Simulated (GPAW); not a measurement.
# Which band structure is which?

ScAs and YAs in single layers of one structure, both computed with LDA in GPAW. They differ in one element alone, Sc and Y, which stand in one column of the periodic table. Each panel has its zero at its own valence-band top.

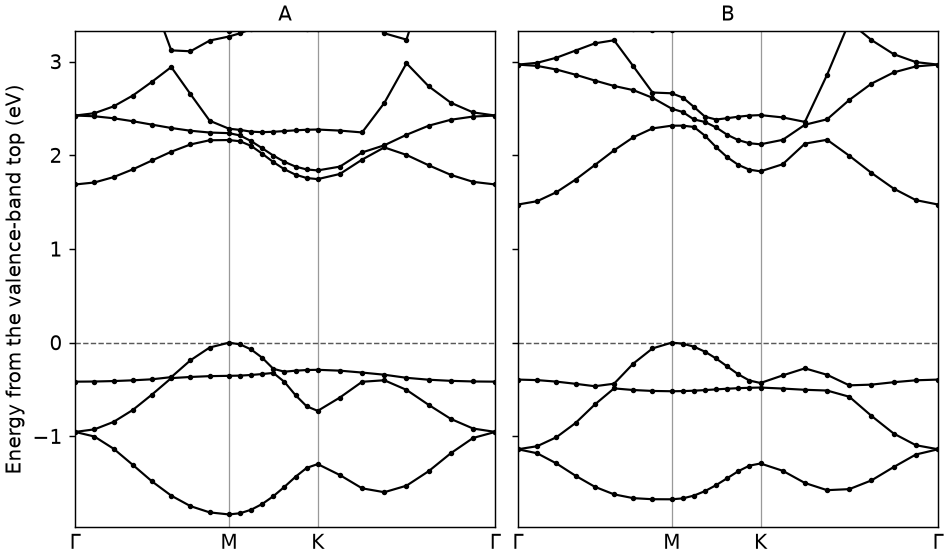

**Which panel shows which compound? The gap falls down the column in these runs.**

A is ScAs and B is YAs.

| compound | a (Å) | gap on the path (eV) | kind | valence top | conduction bottom |
| --- | --- | --- | --- | --- | --- |
| ScAs | 4.34 | 1.69 | indirect | M | Γ |
| YAs | 4.60 | 1.47 | indirect | M | Γ |

Both gaps are indirect on this path. Spin–orbit coupling is left out, which matters most for the heaviest of them.

Wall times in the study that this comes from, which may hold more runs than are used here (GPAW, LDA, 2 atoms, cutoff 450 eV), on shared hosts:

| run | formula | k-mesh | hardware | wall time |
| --- | --- | --- | --- | --- |
| SCF | ScAs | 9×9×1 | 4 MPI ranks of Arm Neoverse V2 | 5.7 s |
| bands | ScAs | – | 4 MPI ranks of Arm Neoverse V2 | 8.7 s |
| SCF | YAs | 9×9×1 | 4 MPI ranks of Arm Neoverse V1 | 7.3 s |
| bands | YAs | – | 4 MPI ranks of Arm Neoverse V1 | 9.7 s |

Each time is that of one step. Some steps read the files of earlier runs, which need not all be listed here.
